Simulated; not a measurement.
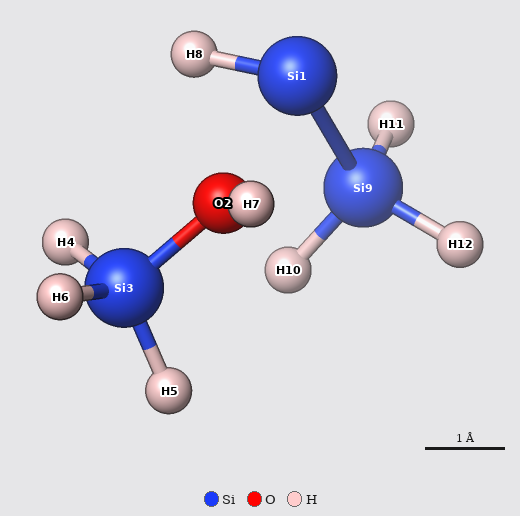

*The starting structure (ball-and-stick view, seen at a tilt; atoms are numbered from 1 in the order of the input).*

Bond lengths as drawn: H–O 0.95 Å, H–Si 1.46 to 1.51 Å, O–Si 1.70 Å and Si–Si 2.39 Å.

Run report: Si$_{3}$H$_{8}$O, molecular dynamics (part 1 of 3)

Si$_{3}$H$_{8}$O, computed with RHF/6-31G*.

It belongs to a series of runs on one base structure; here: dynamics from the highest image of the converged band. Figures and captions count atoms from 1; the log counts them from 0 in places.

The input
```yaml
crystal:
  periodic: [false, false, false]
  atoms:
    - { symbol: Si, position_ang: [-0.042109, 0.287786, -0.828871] }
    - { symbol: O, position_ang: [0.532768, 0.048971, 1.219453] }
    - { symbol: Si, position_ang: [-0.299072, -0.258598, 2.66845] }
    - { symbol: H, position_ang: [-1.704039, 0.050539, 2.417787] }
    - { symbol: H, position_ang: [-0.104827, -1.6622, 3.04808] }
    - { symbol: H, position_ang: [0.288504, 0.622786, 3.688409] }
    - { symbol: H, position_ang: [1.457196, 0.258969, 1.282403] }
    - { symbol: H, position_ang: [-1.357205, 0.851822, -0.357056] }
    - { symbol: Si, position_ang: [-0.83859, -1.962996, -1.008673] }
    - { symbol: H, position_ang: [-1.589495, -2.447542, 0.181923] }
    - { symbol: H, position_ang: [-1.748519, -2.083696, -2.175231] }
    - { symbol: H, position_ang: [0.263088, -2.935038, -1.218475] }
basis:
  gaussian: { orbitals: "6-31G*" }
hamiltonian:
  xc: hf
md:
  timestep: 0.5
  n_steps: 200
  ensemble: nve
  temperature: 100.0
  initial_velocities: maxwell_boltzmann
  seed: 8040
```

Hardware: 1 thread of Intel Xeon (Sapphire Rapids), 32 GiB of memory available, shared host.

Command:
```bash
dft run input.yaml --threads 1 --pin off --max-ram 2048MiB --backend cpu --events-out ev --progress --plain --runs-dir out
```

What the program printed
```
Engine: dft, x86_64-unknown-linux-gnu
Functional definition: HF
  exchange = exact_x
  correlation = 0
931 factors; integrals over basis functions are off by at most 6.6e-4 eV
mean field evaluation 1: about -25745.9212 eV, gradient 2.7e1 eV
mean field evaluation 2: about -25746.0087 eV, gradient 2.8e1 eV
mean field evaluation 4: about -25748.2195 eV, gradient 3.6e0 eV
mean field evaluation 8: about -25748.2743 eV, gradient 1.4e-1 eV
mean field -25748.27450375 eV, -946.2316352056 hartree, gradient 1.6e-5 eV, S^2 0.000000; 0 other end points of the search recorded, 0 dependent functions left out
the calculation of the forces begins
reference -25748.27450375 eV, -946.2316352056 hartree; 29, 29 occupied and 59, 59 virtual orbitals, 931 factors
md step     0: t =     0.00 fs  T =   100.0 K  F+E_penalty+E_count = -25748.27450375 eV  E_kin = 0.129260 eV  conserved = -25748.14524375 eV  (33 SCF iters)
these checks for a lower state are left out or cut short: starts, cluster_reference, orbital_swaps, neighbouring_geometries, increment
931 factors; integrals over basis functions are off by at most 6.6e-4 eV
mean field evaluation 16: about -25748.2722 eV, gradient 7.7e-4 eV
mean field -25748.27217441 eV, -946.2315496039 hartree, gradient 8.8e-6 eV, S^2 0.000000; 0 other end points of the search recorded, 0 dependent functions left out
the calculation of the forces begins
reference -25748.27217441 eV, -946.2315496039 hartree; 29, 29 occupied and 59, 59 virtual orbitals, 931 factors
md step     1: t =     0.50 fs  T =    98.2 K  F+E_penalty+E_count = -25748.27217441 eV  E_kin = 0.126955 eV  conserved = -25748.14521990 eV  (25 SCF iters)
[... from here on the SCF iterations and repeated set-up lines of each step are left out, up to the last step ...]
md step     2: t =     1.00 fs  T =    93.1 K  F+E_penalty+E_count = -25748.26555425 eV  E_kin = 0.120404 eV  conserved = -25748.14515022 eV  (25 SCF iters)
md step     3: t =     1.50 fs  T =    85.6 K  F+E_penalty+E_count = -25748.25573977 eV  E_kin = 0.110690 eV  conserved = -25748.14504929 eV  (23 SCF iters)
md step     4: t =     2.00 fs  T =    76.9 K  F+E_penalty+E_count = -25748.24432405 eV  E_kin = 0.099387 eV  conserved = -25748.14493694 eV  (24 SCF iters)
md step     5: t =     2.50 fs  T =    68.3 K  F+E_penalty+E_count = -25748.23307961 eV  E_kin = 0.088244 eV  conserved = -25748.14483575 eV  (24 SCF iters)
md step     6: t =     3.00 fs  T =    61.0 K  F+E_penalty+E_count = -25748.22360599 eV  E_kin = 0.078841 eV  conserved = -25748.14476449 eV  (25 SCF iters)
md step     7: t =     3.50 fs  T =    55.9 K  F+E_penalty+E_count = -25748.21702847 eV  E_kin = 0.072293 eV  conserved = -25748.14473531 eV  (25 SCF iters)
md step     8: t =     4.00 fs  T =    53.4 K  F+E_penalty+E_count = -25748.21380987 eV  E_kin = 0.069059 eV  conserved = -25748.14475046 eV  (25 SCF iters)
md step     9: t =     4.50 fs  T =    53.3 K  F+E_penalty+E_count = -25748.21371425 eV  E_kin = 0.068911 eV  conserved = -25748.14480295 eV  (25 SCF iters)
md step    10: t =     5.00 fs  T =    55.0 K  F+E_penalty+E_count = -25748.21591454 eV  E_kin = 0.071035 eV  conserved = -25748.14487912 eV  (25 SCF iters)
md step    11: t =     5.50 fs  T =    57.4 K  F+E_penalty+E_count = -25748.21920306 eV  E_kin = 0.074240 eV  conserved = -25748.14496289 eV  (25 SCF iters)
md step    12: t =     6.00 fs  T =    59.7 K  F+E_penalty+E_count = -25748.22224579 eV  E_kin = 0.077207 eV  conserved = -25748.14503859 eV  (25 SCF iters)
md step    13: t =     6.50 fs  T =    60.9 K  F+E_penalty+E_count = -25748.22383128 eV  E_kin = 0.078738 eV  conserved = -25748.14509355 eV  (25 SCF iters)
md step    14: t =     7.00 fs  T =    60.3 K  F+E_penalty+E_count = -25748.22307847 eV  E_kin = 0.077960 eV  conserved = -25748.14511824 eV  (25 SCF iters)
md step    15: t =     7.50 fs  T =    57.6 K  F+E_penalty+E_count = -25748.21958819 eV  E_kin = 0.074480 eV  conserved = -25748.14510779 eV  (25 SCF iters)
md step    16: t =     8.00 fs  T =    53.0 K  F+E_penalty+E_count = -25748.21352192 eV  E_kin = 0.068459 eV  conserved = -25748.14506275 eV  (25 SCF iters)
md step    17: t =     8.50 fs  T =    46.9 K  F+E_penalty+E_count = -25748.20559405 eV  E_kin = 0.060605 eV  conserved = -25748.14498955 eV  (25 SCF iters)
md step    18: t =     9.00 fs  T =    40.3 K  F+E_penalty+E_count = -25748.19696736 eV  E_kin = 0.052067 eV  conserved = -25748.14490054 eV  (25 SCF iters)
md step    19: t =     9.50 fs  T =    34.2 K  F+E_penalty+E_count = -25748.18905503 eV  E_kin = 0.044243 eV  conserved = -25748.14481229 eV  (25 SCF iters)
md step    20: t =    10.00 fs  T =    29.8 K  F+E_penalty+E_count = -25748.18325690 eV  E_kin = 0.038514 eV  conserved = -25748.14474268 eV  (25 SCF iters)
md step    21: t =    10.50 fs  T =    27.8 K  F+E_penalty+E_count = -25748.18067791 eV  E_kin = 0.035972 eV  conserved = -25748.14470625 eV  (24 SCF iters)
md step    22: t =    11.00 fs  T =    28.8 K  F+E_penalty+E_count = -25748.18189404 eV  E_kin = 0.037182 eV  conserved = -25748.14471183 eV  (25 SCF iters)
md step    23: t =    11.50 fs  T =    32.5 K  F+E_penalty+E_count = -25748.18681773 eV  E_kin = 0.042059 eV  conserved = -25748.14475863 eV  (25 SCF iters)
md step    24: t =    12.00 fs  T =    38.6 K  F+E_penalty+E_count = -25748.19470434 eV  E_kin = 0.049866 eV  conserved = -25748.14483811 eV  (24 SCF iters)
md step    25: t =    12.50 fs  T =    45.9 K  F+E_penalty+E_count = -25748.20429298 eV  E_kin = 0.059358 eV  conserved = -25748.14493497 eV  (24 SCF iters)
md step    26: t =    13.00 fs  T =    53.4 K  F+E_penalty+E_count = -25748.21405041 eV  E_kin = 0.069019 eV  conserved = -25748.14503095 eV  (34 SCF iters)
md step    27: t =    13.50 fs  T =    59.8 K  F+E_penalty+E_count = -25748.22245795 eV  E_kin = 0.077349 eV  conserved = -25748.14510905 eV  (24 SCF iters)
md step    28: t =    14.00 fs  T =    64.3 K  F+E_penalty+E_count = -25748.22827936 eV  E_kin = 0.083123 eV  conserved = -25748.14515655 eV  (25 SCF iters)
md step    29: t =    14.50 fs  T =    66.2 K  F+E_penalty+E_count = -25748.23076345 eV  E_kin = 0.085597 eV  conserved = -25748.14516651 eV  (25 SCF iters)
md step    30: t =    15.00 fs  T =    65.5 K  F+E_penalty+E_count = -25748.22975690 eV  E_kin = 0.084619 eV  conserved = -25748.14513773 eV  (25 SCF iters)
md step    31: t =    15.50 fs  T =    62.4 K  F+E_penalty+E_count = -25748.22572078 eV  E_kin = 0.080646 eV  conserved = -25748.14507504 eV  (25 SCF iters)
md step    32: t =    16.00 fs  T =    57.8 K  F+E_penalty+E_count = -25748.21964897 eV  E_kin = 0.074660 eV  conserved = -25748.14498946 eV  (24 SCF iters)
md step    33: t =    16.50 fs  T =    52.6 K  F+E_penalty+E_count = -25748.21289293 eV  E_kin = 0.067995 eV  conserved = -25748.14489745 eV  (25 SCF iters)
md step    34: t =    17.00 fs  T =    48.0 K  F+E_penalty+E_count = -25748.20690775 eV  E_kin = 0.062091 eV  conserved = -25748.14481684 eV  (25 SCF iters)
md step    35: t =    17.50 fs  T =    45.0 K  F+E_penalty+E_count = -25748.20296474 eV  E_kin = 0.058200 eV  conserved = -25748.14476472 eV  (25 SCF iters)
md step    36: t =    18.00 fs  T =    44.2 K  F+E_penalty+E_count = -25748.20188578 eV  E_kin = 0.057134 eV  conserved = -25748.14475209 eV  (25 SCF iters)
md step    37: t =    18.50 fs  T =    45.7 K  F+E_penalty+E_count = -25748.20387110 eV  E_kin = 0.059090 eV  conserved = -25748.14478092 eV  (25 SCF iters)
md step    38: t =    19.00 fs  T =    49.2 K  F+E_penalty+E_count = -25748.20846795 eV  E_kin = 0.063624 eV  conserved = -25748.14484349 eV  (25 SCF iters)
md step    39: t =    19.50 fs  T =    54.0 K  F+E_penalty+E_count = -25748.21469024 eV  E_kin = 0.069766 eV  conserved = -25748.14492425 eV  (25 SCF iters)
md step    40: t =    20.00 fs  T =    59.0 K  F+E_penalty+E_count = -25748.22125763 eV  E_kin = 0.076252 eV  conserved = -25748.14500596 eV  (26 SCF iters)
md step    41: t =    20.50 fs  T =    63.3 K  F+E_penalty+E_count = -25748.22687979 eV  E_kin = 0.081809 eV  conserved = -25748.14507097 eV  (26 SCF iters)
md step    42: t =    21.00 fs  T =    66.1 K  F+E_penalty+E_count = -25748.23052333 eV  E_kin = 0.085415 eV  conserved = -25748.14510832 eV  (26 SCF iters)
md step    43: t =    21.50 fs  T =    66.9 K  F+E_penalty+E_count = -25748.23158978 eV  E_kin = 0.086476 eV  conserved = -25748.14511400 eV  (25 SCF iters)
md step    44: t =    22.00 fs  T =    65.7 K  F+E_penalty+E_count = -25748.22998457 eV  E_kin = 0.084894 eV  conserved = -25748.14509027 eV  (26 SCF iters)
md step    45: t =    22.50 fs  T =    62.7 K  F+E_penalty+E_count = -25748.22608437 eV  E_kin = 0.081041 eV  conserved = -25748.14504353 eV  (26 SCF iters)
md step    46: t =    23.00 fs  T =    58.5 K  F+E_penalty+E_count = -25748.22063577 eV  E_kin = 0.075653 eV  conserved = -25748.14498253 eV  (26 SCF iters)
md step    47: t =    23.50 fs  T =    53.9 K  F+E_penalty+E_count = -25748.21461898 eV  E_kin = 0.069703 eV  conserved = -25748.14491586 eV  (25 SCF iters)
md step    48: t =    24.00 fs  T =    49.7 K  F+E_penalty+E_count = -25748.20910274 eV  E_kin = 0.064250 eV  conserved = -25748.14485308 eV  (26 SCF iters)
md step    49: t =    24.50 fs  T =    46.6 K  F+E_penalty+E_count = -25748.20509125 eV  E_kin = 0.060287 eV  conserved = -25748.14480401 eV  (26 SCF iters)
md step    50: t =    25.00 fs  T =    45.3 K  F+E_penalty+E_count = -25748.20336712 eV  E_kin = 0.058589 eV  conserved = -25748.14477815 eV  (26 SCF iters)
md step    51: t =    25.50 fs  T =    46.1 K  F+E_penalty+E_count = -25748.20434161 eV  E_kin = 0.059559 eV  conserved = -25748.14478270 eV  (26 SCF iters)
md step    52: t =    26.00 fs  T =    48.8 K  F+E_penalty+E_count = -25748.20794351 eV  E_kin = 0.063124 eV  conserved = -25748.14481991 eV  (26 SCF iters)
md step    53: t =    26.50 fs  T =    53.1 K  F+E_penalty+E_count = -25748.21358661 eV  E_kin = 0.068702 eV  conserved = -25748.14488505 eV  (34 SCF iters)
md step    54: t =    27.00 fs  T =    58.2 K  F+E_penalty+E_count = -25748.22024525 eV  E_kin = 0.075279 eV  conserved = -25748.14496624 eV  (26 SCF iters)
md step    55: t =    27.50 fs  T =    63.1 K  F+E_penalty+E_count = -25748.22663963 eV  E_kin = 0.081592 eV  conserved = -25748.14504744 eV  (26 SCF iters)
md step    56: t =    28.00 fs  T =    66.8 K  F+E_penalty+E_count = -25748.23149341 eV  E_kin = 0.086382 eV  conserved = -25748.14511127 eV  (26 SCF iters)
md step    57: t =    28.50 fs  T =    68.6 K  F+E_penalty+E_count = -25748.23380580 eV  E_kin = 0.088662 eV  conserved = -25748.14514360 eV  (26 SCF iters)
md step    58: t =    29.00 fs  T =    68.0 K  F+E_penalty+E_count = -25748.23306863 eV  E_kin = 0.087931 eV  conserved = -25748.14513795 eV  (26 SCF iters)
md step    59: t =    29.50 fs  T =    65.2 K  F+E_penalty+E_count = -25748.22937076 eV  E_kin = 0.084274 eV  conserved = -25748.14509639 eV  (26 SCF iters)
md step    60: t =    30.00 fs  T =    60.6 K  F+E_penalty+E_count = -25748.22336700 eV  E_kin = 0.078338 eV  conserved = -25748.14502882 eV  (26 SCF iters)
md step    61: t =    30.50 fs  T =    55.1 K  F+E_penalty+E_count = -25748.21612313 eV  E_kin = 0.071173 eV  conserved = -25748.14495016 eV  (26 SCF iters)
md step    62: t =    31.00 fs  T =    49.5 K  F+E_penalty+E_count = -25748.20888195 eV  E_kin = 0.064005 eV  conserved = -25748.14487661 eV  (26 SCF iters)
md step    63: t =    31.50 fs  T =    44.9 K  F+E_penalty+E_count = -25748.20281046 eV  E_kin = 0.057989 eV  conserved = -25748.14482115 eV  (26 SCF iters)
md step    64: t =    32.00 fs  T =    41.8 K  F+E_penalty+E_count = -25748.19878965 eV  E_kin = 0.053997 eV  conserved = -25748.14479234 eV  (25 SCF iters)
md step    65: t =    32.50 fs  T =    40.6 K  F+E_penalty+E_count = -25748.19728169 eV  E_kin = 0.052489 eV  conserved = -25748.14479227 eV  (25 SCF iters)
md step    66: t =    33.00 fs  T =    41.4 K  F+E_penalty+E_count = -25748.19829266 eV  E_kin = 0.053475 eV  conserved = -25748.14481755 eV  (25 SCF iters)
md step    67: t =    33.50 fs  T =    43.8 K  F+E_penalty+E_count = -25748.20142091 eV  E_kin = 0.056559 eV  conserved = -25748.14486146 eV  (25 SCF iters)
md step    68: t =    34.00 fs  T =    47.2 K  F+E_penalty+E_count = -25748.20596642 eV  E_kin = 0.061051 eV  conserved = -25748.14491503 eV  (25 SCF iters)
md step    69: t =    34.50 fs  T =    51.1 K  F+E_penalty+E_count = -25748.21107410 eV  E_kin = 0.066106 eV  conserved = -25748.14496858 eV  (24 SCF iters)
md step    70: t =    35.00 fs  T =    54.8 K  F+E_penalty+E_count = -25748.21588431 eV  E_kin = 0.070871 eV  conserved = -25748.14501359 eV  (24 SCF iters)
md step    71: t =    35.50 fs  T =    57.7 K  F+E_penalty+E_count = -25748.21966904 eV  E_kin = 0.074625 eV  conserved = -25748.14504357 eV  (24 SCF iters)
md step    72: t =    36.00 fs  T =    59.5 K  F+E_penalty+E_count = -25748.22193969 eV  E_kin = 0.076886 eV  conserved = -25748.14505412 eV  (24 SCF iters)
md step    73: t =    36.50 fs  T =    59.9 K  F+E_penalty+E_count = -25748.22251818 eV  E_kin = 0.077474 eV  conserved = -25748.14504389 eV  (25 SCF iters)
md step    74: t =    37.00 fs  T =    59.2 K  F+E_penalty+E_count = -25748.22156055 eV  E_kin = 0.076546 eV  conserved = -25748.14501501 eV  (24 SCF iters)
md step    75: t =    37.50 fs  T =    57.7 K  F+E_penalty+E_count = -25748.21952533 eV  E_kin = 0.074553 eV  conserved = -25748.14497243 eV  (25 SCF iters)
md step    76: t =    38.00 fs  T =    55.8 K  F+E_penalty+E_count = -25748.21708824 eV  E_kin = 0.072163 eV  conserved = -25748.14492501 eV  (25 SCF iters)
md step    77: t =    38.50 fs  T =    54.3 K  F+E_penalty+E_count = -25748.21500725 eV  E_kin = 0.070126 eV  conserved = -25748.14488126 eV  (26 SCF iters)
md step    78: t =    39.00 fs  T =    53.5 K  F+E_penalty+E_count = -25748.21397386 eV  E_kin = 0.069123 eV  conserved = -25748.14485082 eV  (26 SCF iters)
md step    79: t =    39.50 fs  T =    53.9 K  F+E_penalty+E_count = -25748.21447142 eV  E_kin = 0.069632 eV  conserved = -25748.14483963 eV  (26 SCF iters)
md step    80: t =    40.00 fs  T =    55.6 K  F+E_penalty+E_count = -25748.21668121 eV  E_kin = 0.071832 eV  conserved = -25748.14484945 eV  (34 SCF iters)
md step    81: t =    40.50 fs  T =    58.5 K  F+E_penalty+E_count = -25748.22045043 eV  E_kin = 0.075572 eV  conserved = -25748.14487866 eV  (25 SCF iters)
md step    82: t =    41.00 fs  T =    62.2 K  F+E_penalty+E_count = -25748.22532134 eV  E_kin = 0.080399 eV  conserved = -25748.14492220 eV  (26 SCF iters)
md step    83: t =    41.50 fs  T =    66.3 K  F+E_penalty+E_count = -25748.23061155 eV  E_kin = 0.085639 eV  conserved = -25748.14497286 eV  (26 SCF iters)
md step    84: t =    42.00 fs  T =    70.0 K  F+E_penalty+E_count = -25748.23552629 eV  E_kin = 0.090504 eV  conserved = -25748.14502224 eV  (26 SCF iters)
md step    85: t =    42.50 fs  T =    72.9 K  F+E_penalty+E_count = -25748.23928559 eV  E_kin = 0.094222 eV  conserved = -25748.14506320 eV  (26 SCF iters)
md step    86: t =    43.00 fs  T =    74.4 K  F+E_penalty+E_count = -25748.24124550 eV  E_kin = 0.096157 eV  conserved = -25748.14508854 eV  (26 SCF iters)
md step    87: t =    43.50 fs  T =    74.2 K  F+E_penalty+E_count = -25748.24100673 eV  E_kin = 0.095913 eV  conserved = -25748.14509342 eV  (25 SCF iters)
```

Timing: the run behind this (12 atoms in its input) took 7.1 min on one thread of Intel Xeon Platinum 8488C (Sapphire Rapids). The machine was shared, and the program was a development build.
